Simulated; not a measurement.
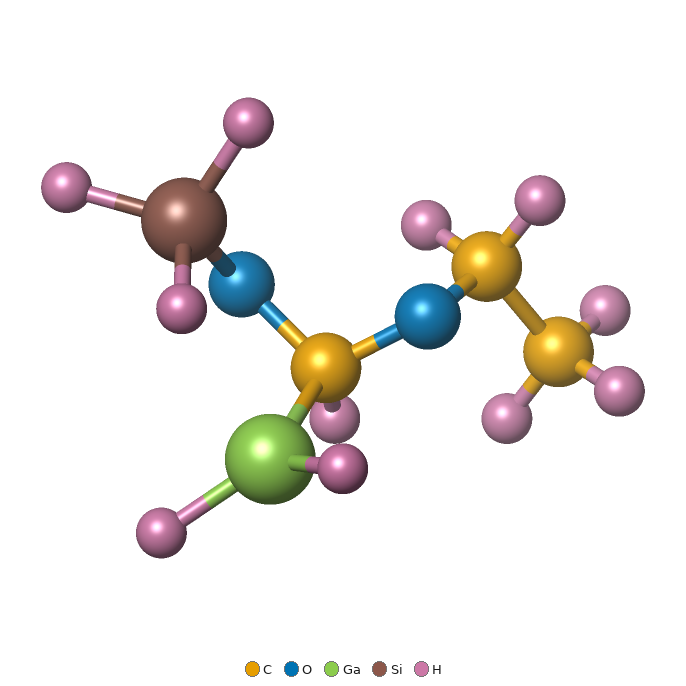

Starting geometry of the run.

Input:

```yaml
crystal:
  periodic: [false, false, false]
  atoms:
    - {symbol: C, position_ang: [-2.698877, 0.093511, -0.759528]}
    - {symbol: C, position_ang: [-1.579944, 0.883843, -0.119390]}
    - {symbol: O, position_ang: [-0.300357, 0.480741, -0.600781]}
    - {symbol: C, position_ang: [0.246761, -0.619127, 0.048747]}
    - {symbol: Ga, position_ang: [1.868436, -1.258436, -0.991634]}
    - {symbol: O, position_ang: [0.662576, -0.269888, 1.385051]}
    - {symbol: Si, position_ang: [2.074073, 0.550245, 1.476046]}
    - {symbol: H, position_ang: [-2.672093, 0.202554, -1.845492]}
    - {symbol: H, position_ang: [-2.629211, -0.969888, -0.518653]}
    - {symbol: H, position_ang: [-3.667254, 0.450509, -0.400035]}
    - {symbol: H, position_ang: [-1.669201, 1.943198, -0.370449]}
    - {symbol: H, position_ang: [-1.605380, 0.798044, 0.972103]}
    - {symbol: H, position_ang: [-0.507503, -1.402397, 0.197447]}
    - {symbol: H, position_ang: [2.548366, -2.582125, -0.482712]}
    - {symbol: H, position_ang: [2.277130, -0.580127, -2.343748]}
    - {symbol: H, position_ang: [1.971236, 2.015311, 1.278372]}
    - {symbol: H, position_ang: [2.923547, 0.024286, 0.323853]}
    - {symbol: H, position_ang: [2.757686, 0.239747, 2.750813]}
basis:
  gaussian: {orbitals: "6-31G*"}
hamiltonian: {xc: {name: PBE}}
md: {timestep: 0.5 fs, n_steps: 50, ensemble: nve, temperature: 1500, initial_velocities: maxwell_boltzmann, seed: 388}
```

Command:

```sh
dft run in.yaml --threads 2 --pin off --events-out ev --progress --plain --max-ram 22528MiB --backend cpu
```

What the program printed (its end):

```
mean field -67608.87154235 eV, -2484.5802022425 hartree, gradient 2.4e-5 eV, S^2 0.000000; 0 other end points of the search recorded, 0 dependent functions left out
the calculation of the forces begins
reference -67608.87159900 eV, -2484.5802043241 hartree; 45, 45 occupied and 106, 106 virtual orbitals, 1861 factors
1861 factors; their error is unknown
mean field -67608.87154235 eV, -2484.5802022425 hartree, gradient 3.2e-5 eV, S^2 0.000000; 1 other end points of the search recorded, 0 dependent functions left out
the calculation of the forces begins
reference -67608.87159900 eV, -2484.5802043241 hartree; 45, 45 occupied and 106, 106 virtual orbitals, 1861 factors
md step    50: t =    25.00 fs  T =   731.6 K  F+E_penalty+E_count = -67608.87154235 eV  E_kin = 1.513056 eV  conserved = -67607.35848680 eV  (33 SCF iters)
Total energy: -67608.87159900 eV, -2484.5802043241 hartree
Atom 0 at    -2.662174     0.128819    -0.771604 Å, force     5.531056     0.402437    -4.016966 eV/Å
Atom 1 at    -1.550269     0.938591    -0.115987 Å, force     0.999366    -3.347689     0.610067 eV/Å
Atom 2 at    -0.201977     0.472741    -0.542377 Å, force    -0.370305     0.327748     0.046925 eV/Å
Atom 3 at     0.257440    -0.703419     0.101554 Å, force    -1.477536    -0.170935     1.142033 eV/Å
Atom 4 at     1.865951    -1.296938    -1.054544 Å, force    -0.247382     0.439777    -0.663802 eV/Å
Atom 5 at     0.625872    -0.390051     1.536543 Å, force     1.284456     0.386873    -1.642275 eV/Å
Atom 6 at     2.025055     0.689260     1.512781 Å, force    -1.240449    -1.363801    -0.122654 eV/Å
Atom 7 at    -2.424733     0.009664    -1.901568 Å, force    -0.440828    -0.098273     1.512756 eV/Å
Atom 8 at    -3.005023    -0.729676    -0.349935 Å, force    -0.175180    -3.325994     1.562228 eV/Å
Atom 9 at    -3.435592     0.707696    -0.705402 Å, force    -5.390162     3.992528     0.019620 eV/Å
Atom 10 at    -1.581931     1.990738    -0.214517 Å, force    -0.051000     1.434691    -0.750392 eV/Å
Atom 11 at    -1.656655     0.713004     0.938235 Å, force     0.300061     0.226282     0.967881 eV/Å
Atom 12 at    -0.654982    -1.451572     0.182147 Å, force     1.605216     0.846825     0.016463 eV/Å
Atom 13 at     3.023866    -2.371518    -0.803465 Å, force    -0.275076     0.099659     0.146078 eV/Å
Atom 14 at     1.744106    -0.537302    -2.516433 Å, force     0.222710    -0.357972     0.574103 eV/Å
Atom 15 at     1.585878     2.058318     0.939154 Å, force     0.543018    -0.442922     0.827072 eV/Å
Atom 16 at     3.199965     0.225530     0.588306 Å, force    -0.735188    -0.023786    -0.022325 eV/Å
Atom 17 at     2.572960     0.279620     2.875517 Å, force    -0.082776     0.974551    -0.206813 eV/Å
Dipole moment:    -0.277751     0.181904     0.124256 e Å
```

Self-consistency was reached.

The run behind this (18 atoms in its input) took 4.5 min (wall time) on 2 threads of AMD EPYC 7R13. The host was shared, so the time is rough. The program was a development build.
